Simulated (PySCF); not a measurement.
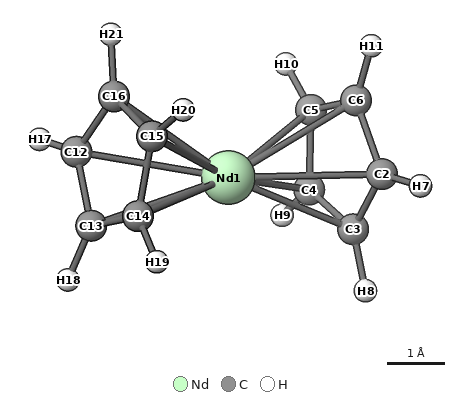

This is the input geometry for a relaxation of C10H10Nd (charge +1). Style: ball-and-stick. Shown at a tilt.

The start is a saddle point found before, displaced along its imaginary mode.

Theory: RKS TPSS, Nd lcecp-1-SVP with ECP49, C def2-SVP, H def2-SVP; non-relativistic Hamiltonian with scalar-relativistic core potentials; density fitting in PySCF.

The input:
```
mol = gto.M(atom='''
Nd    -0.12067     0.02099    -0.00000
C      0.13138     1.19151     2.45256
C     -1.02375     0.35247     2.54524
C     -0.58245    -1.00535     2.48303
C      0.84503    -1.00511     2.35189
C      1.28605     0.35232     2.33307
H      0.13698     2.28351     2.52711
H     -2.05842     0.68950     2.69960
H     -1.21944    -1.89078     2.58381
H      1.49254    -1.88959     2.33976
H      2.33012     0.68876     2.30472
C      0.13138    -1.23713    -2.41375
C     -1.02373    -0.39817    -2.53325
C     -0.58249     0.95970    -2.51442
C      0.84507     0.95946    -2.38329
C      1.28602    -0.39802    -2.32107
H      0.13698    -2.33073    -2.45489
H     -2.05829    -0.73711    -2.67728
H     -1.21965     1.84341    -2.64224
H      1.49275     1.84222    -2.39819
H      2.32999    -0.73638    -2.28240''',
    basis={'Nd': 'lcecp-1-SVP', 'C': 'def2-SVP', 'H': 'def2-SVP'},
    ecp={'Nd': 'lcecp-1-SVP'},
    charge=1, spin=0)
mf = dft.RKS(mol, xc='TPSS')
mf.grids.atom_grid = (50, 194)  # f atoms: at least (60, 302), unpruned
mf = mf.density_fit()  # Nd AutoAux, C def2-universal-JKFIT, H def2-universal-JKFIT
mf.conv_tol = 1e-08; mf.max_cycle = 55
mf.kernel(dm0)
# quasi-Newton relaxation in Cartesian coordinates to a largest gradient under 0.00045 Eh/bohr, steps kept in the point group
```

Run as
```bash
OMP_NUM_THREADS=4 python run.py
```

Q: What does the optimiser find from here?

A: Over 17 geometry steps the energy falls by 0.342 eV. Largest force component: 0.19 eV/Å at the start, 0.018 eV/Å at the end. H21 moves most after the best rigid fit: 1.06 Å. Largest moves by element: H 1.06 Å, Nd 0.71 Å, C 0.67 Å. Some distances before and after: Nd1–C16 2.746 → 2.663 Å, Nd1–C5 2.742 → 2.659 Å, Nd1–C15 2.737 → 2.667 Å, Nd1–C12 2.734 → 2.679 Å. Among the angles between lasting bonds that change: Nd1–C4–C5 75.4° → 73.0°, Nd1–C3–H8 118.8° → 120.8°. The run took 7.3 min on 4 threads of Arm Neoverse V1, with other jobs on the host, peak memory 5 GiB.

History of the run:

```csv
step,"E − E(0), eV","largest force component, eV/Å"
0,0.0000,0.1895
1,-0.0088,0.2097
2,-0.0142,0.2403
3,-0.0294,0.3476
4,-0.0599,0.5346
5,-0.1227,0.7187
6,-0.1704,0.4847
7,-0.1754,0.5812
8,-0.2130,0.6285
9,-0.2399,0.3724
10,-0.2679,0.2008
11,-0.2896,0.1754
12,-0.3178,0.1686
13,-0.3342,0.2236
14,-0.3408,0.0877
15,-0.3415,0.0378
16,-0.3418,0.0236
17,-0.3418,0.0180
```

Final geometry:

```xyz
21

Nd   -0.8215    0.1370   -0.0002
C     0.1779    1.1826    2.2696
C    -0.8781    0.3269    2.7075
C    -0.5003   -1.0170    2.4185
C     0.7826   -0.9942    1.7939
C     1.2045    0.3693    1.7072
H     0.2165    2.2695    2.3911
H    -1.7875    0.6420    3.2278
H    -1.0739   -1.9138    2.6725
H     1.3718   -1.8678    1.5026
H     2.1694    0.7203    1.3348
C     0.1377   -1.2378   -2.0897
C    -0.8900   -0.4183   -2.6522
C    -0.4690    0.9387   -2.5602
C     0.8168    0.9628   -1.9366
C     1.1958   -0.3852   -1.6588
H     0.1425   -2.3312   -2.0555
H    -1.8120   -0.7750   -3.1209
H    -1.0132    1.8075   -2.9430
H     1.4357    1.8491   -1.7712
H     2.1497   -0.7099   -1.2369
```

The end point in the same view:

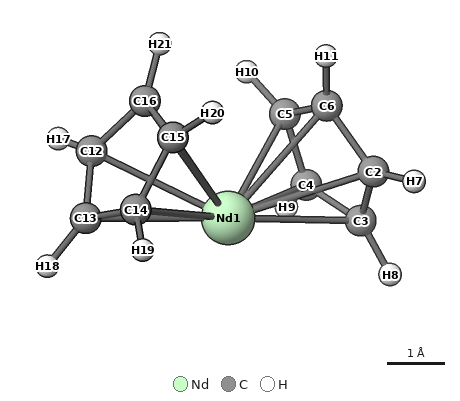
